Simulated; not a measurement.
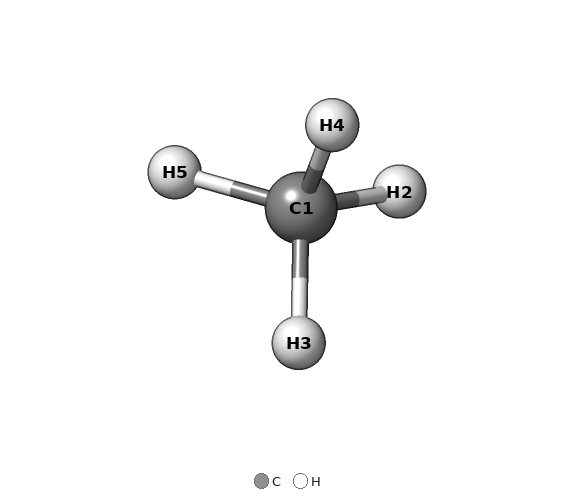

Harmonic vibrations computed with RKS PBE0-D4/def2-TZVP at a stationary point of the same level.

Question: How many imaginary frequencies does it have?

Answer: A minimum: no imaginary frequency, and the lowest mode lies at 1326 cm⁻¹.

Question: How many vibrational modes are there, and where do they lie?

Answer: 9 modes: 1326, 1326, 1326, 1551, 1551, 3047, 3168, 3168, 3168 cm⁻¹.

Time and hardware: the PBE0-D4/def2-TZVP vibrational analysis behind this (5 atoms in its input) took 3.3 s (wall time) on 4 threads of Arm Neoverse V2. The host was shared, and the program was a development build.
